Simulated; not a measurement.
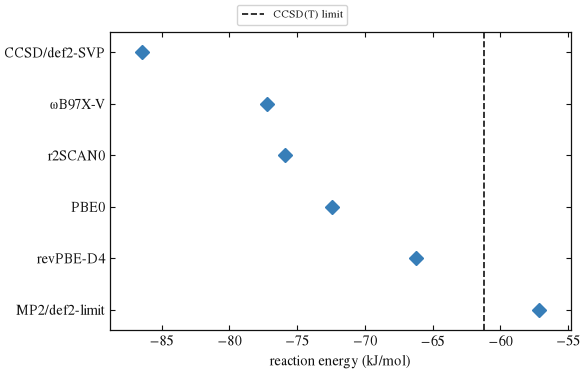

Electronic reaction energy of C₂H₇ClGe (C[CH2][GeH2][Cl]) + HF (F) → GeH₂ClF ([F][GeH2][Cl]) + C₂H₆ (CC) (SMILES in brackets) at several levels (functionals in def2-TZVPP unless a basis is named), isolated molecules at PBE0-D4 triple-zeta geometries, minima by their frequencies, no zero-point or thermal terms. The line is frozen-core CCSD(T) at the basis limit (MP2 extrapolated from triple and quadruple zeta, plus CCSD(T) less MP2 in a smaller set). No dispersion term is added to r2SCAN0 and PBE0. The distance of CCSD/def2-SVP to the limit includes basis error. The limit lies 5.2 kJ/mol from CCSD(T)/def2-TZVPP, so the line itself is uncertain by a part of that.

Q: What range do the values span, the line included?

A: From −86.5 kJ/mol (CCSD/def2-SVP) to −57.1 kJ/mol (MP2/def2-limit).

Q: What do zero-point energy and temperature add?

A: Zero-point change 5.7 kJ/mol; at 298.15 K and 1 bar the CCSD(T) limit plus thermal terms gives an enthalpy of reaction of −58.7 and a free energy of −60.1 kJ/mol (harmonic PBE0-D4 modes, ideal gas).

Note: no scalar relativity up to krypton; outer-core shells are correlated without core-valence functions, which makes the correlated values less sure; one conformer of each flexible molecule.
